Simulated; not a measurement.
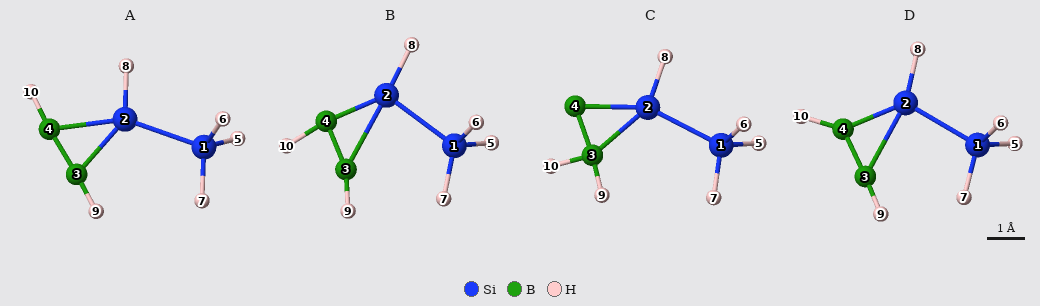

4 geometries from one relaxation of B₂Si₂H₆, in shuffled order. A ball-and-stick model, seen at a tilt.

The run was meant to prepare an end point of a later path (hydrogen shift) calculation, from a guessed geometry; whether the relaxed structure still is that end point isn't judged here.

Computed with RKS PBE0-D4/cc-pVDZ. Set-up: no spin polarisation; force threshold 0.02 eV/Å; at most 50 steps.

**Order the frames from highest to lowest energy.**

C, B, D, A. They are steps 0, 7, 14, 26, at +347.3 kJ/mol, +134.1 kJ/mol, +35.6 kJ/mol relative to the last. The largest move after the best rigid fit is that of H10, 2.10 Å. By element the largest moves are H 2.10 Å, B 0.66 Å, Si 0.34 Å. Among the contacts that change: B3–H10 1.170 → 2.687 Å, B4–H10 1.797 → 1.189 Å, Si2–B4 2.007 → 2.090 Å, Si1–H5 1.471 → 1.500 Å. New bonds form: B4–H10 (1.80 → 1.19 Å). Bonds break: B3–H10 (1.17 → 2.69 Å). Among the angles between lasting bonds that change: Si1–Si2–H8 100.9° → 110.4°, B3–Si2–H8 148.8° → 139.8°, B4–Si2–H8 105.3° → 96.9°. The energy falls by 347.3 kJ/mol in 25 accepted moves (26 points after the start). The largest force component goes from 4.6 to 0.014 eV/Å. The line search rejected the trial step at point 8 of the run, counted from 0. Cost: 67 s on 2 threads of Arm Neoverse V1, on a shared host, peak memory 0.19 GiB.
